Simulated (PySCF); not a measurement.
**Geometry relaxation, with input and output: SiH2**

The run: geometry relaxation of SiH2. Method and program: RKS PBE0-D4/def2-TZVP, density fitting (PySCF 2.14.0).

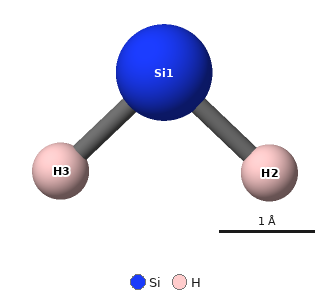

Fig. 1: The input geometry (ball-and-stick view, seen on its broad side; atoms are numbered from 1 in the order of the input).

Key numbers

| quantity | value |
| --- | --- |
| outcome | converged |
| total energy | −7904.5489 eV |
| largest force (length of the vector) at the end | 0.007 eV/Å |
| hardware | 4 threads of Oxide Virtual Turin-like, 27 GiB of memory available, shared host |
| wall time | 2.6 s (CPU time 7.4 s) |
| peak memory | 0.47 GiB |

The input
```python
import json, numpy as np
from pyscf import gto, scf, dft, mp, cc
EV, BOHR = 27.211386245988, 0.529177210903
mol = gto.M(atom="""
Si -1.038852 0.558790 -0.363186
H -1.276460 -0.951371 -0.264931
H -1.155610 0.743710 1.143603
""", basis="def2-tzvp", charge=0, spin=0, max_memory=7225, verbose=0)
def mean_field(mol, dm=None):
    mf = dft.RKS(mol, xc="pbe0").density_fit()
    mf.conv_tol = 1e-9; mf.grids.level = 4
    mf.kernel(dm0=dm)
    if not mf.converged: mf = mf.newton().run(mf.mo_coeff, mf.mo_occ)
    assert mf.converged
    return mf
def d4(mol):
    from pyscf.dispersion.dftd4 import DFTD4Dispersion
    real = gto.M(atom=[(mol.atom_pure_symbol(i), mol.atom_coord(i)) for i in range(3)], unit='B', charge=mol.charge, spin=None, basis='def2-svp', verbose=0)
    r = DFTD4Dispersion(real, xc="pbe0", atm=True).get_dispersion(grad=True); return r["energy"], r["gradient"]
def energy_and_gradient(mol, dm=None):
    mf = mean_field(mol, dm); e, g = d4(mol)
    return mf, (mf.e_tot + e) * EV, (mf.nuc_grad_method().kernel()[:3] + g) * EV / BOHR
out = {}
# rational-function steps on a BFGS-updated Hessian; the first Hessian (eV/A^2) comes from GFN2-xTB
H = np.load("h0.npy"); x = mol.atom_coords(unit="A").ravel(); dm = old = None; trust = 0.2; steps = []
for it in range(90):
    mol.set_geom_(x.reshape(-1, 3), unit="A"); mf, e, g = energy_and_gradient(mol, dm); g = g.ravel(); dm = mf.make_rdm1()
    print(f"relax step {it + 1}: E = {e:.6f} eV, largest force component {abs(g).max():.4f} eV/A", flush=True); steps.append([e, x.reshape(-1, 3).tolist(), (-g).reshape(-1, 3).tolist()])
    if abs(g).max() < 0.008: out['converged'] = True; break
    if old is not None:
        s, z = x - old[0], g - old[1]
        if s @ z > 1e-8: H = H + np.outer(z, z) / (s @ z) - np.outer(H @ s, H @ s) / (s @ H @ s)
        trust = max(0.03, trust / 2) if e > old[2] + 1e-4 else min(0.35, trust * 1.3)
    w, V = np.linalg.eigh(H); w = np.maximum(abs(w), 0.08); f = V.T @ g; M = np.diag(np.append(w, 0.0)); M[-1, :-1] = M[:-1, -1] = f
    dx = V @ (-f / (w - np.linalg.eigvalsh(M)[0])); big = np.linalg.norm(dx.reshape(-1, 3), axis=1).max(); dx *= min(1, trust / big)
    old = (x, g, e); x = x + dx
out.update(energy=e, forces=steps[-1][2], positions=steps[-1][1], steps=steps)
out['s2'] = mf.spin_square()[0]; out['nelec'] = mol.nelec
print(f"Total energy {out['energy']:.6f} eV, <S^2> {out['s2']:.4f}")
json.dump(out, open("out.json", "w"), default=float)
```

Launched with:
```bash
OMP_NUM_THREADS=4 python run.py
```

Log
```
relax step 1: E = -7904.547329 eV, largest force component 0.1072 eV/A
relax step 2: E = -7904.548885 eV, largest force component 0.0358 eV/A
relax step 3: E = -7904.548939 eV, largest force component 0.0059 eV/A
```

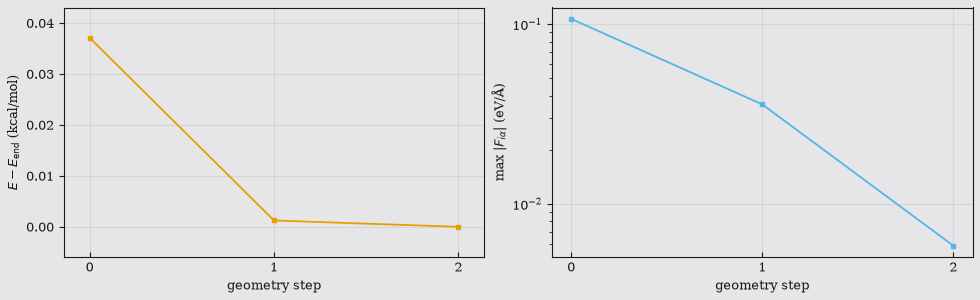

Fig. 2: Progress of the relaxation, step by step (the first geometry is step 0 here and step 1 in the log).

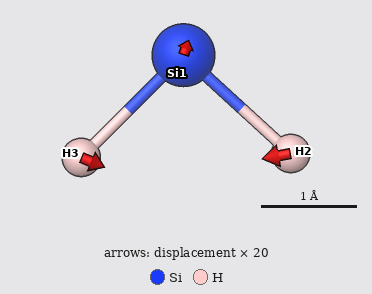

Fig. 3: The starting structure with the displacements as red arrows, magnified 20 times (ball-and-stick view, seen at a tilt). The two geometries are laid on each other by the best rigid fit. After 2 geometry steps the energy has fallen by 0.04 kcal/mol. The largest force component goes from 0.11 to 0.0059 eV/Å. The largest move after the best rigid fit is that of H2, 0.016 Å. Largest moves by element: H 0.016 Å, Si 0.009 Å. Among the contacts that change: Si1–H2 1.532 → 1.526 Å. (Atoms are counted from 1 in the order of the input.)

```
Total energy -7904.548939 eV, <S^2> 0.0000
```

Trajectory as extended XYZ (Å, eV, eV/Å), 3 frames, from step=1 to step=3
```
3
Properties=species:S:1:pos:R:3:forces:R:3 step=1 energy=-7904.54733
Si   -1.0389    0.5588   -0.3632    0.0040  -0.0416  -0.1072
H    -1.2765   -0.9514   -0.2649    0.0098   0.1031   0.0604
H    -1.1556    0.7437    1.1436   -0.0138  -0.0615   0.0468
3
Properties=species:S:1:pos:R:3:forces:R:3 step=2 energy=-7904.54889
Si   -1.0377    0.5603   -0.3721    0.0004   0.0227   0.0312
H    -1.2760   -0.9410   -0.2539   -0.0027  -0.0152   0.0047
H    -1.1572    0.7317    1.1416    0.0023  -0.0075  -0.0358
3
Properties=species:S:1:pos:R:3:forces:R:3 step=3 energy=-7904.54894
Si   -1.0377    0.5597   -0.3729   -0.0005  -0.0059  -0.0037
H    -1.2766   -0.9423   -0.2493    0.0007   0.0037  -0.0019
H    -1.1566    0.7336    1.1378   -0.0002   0.0022   0.0056
```
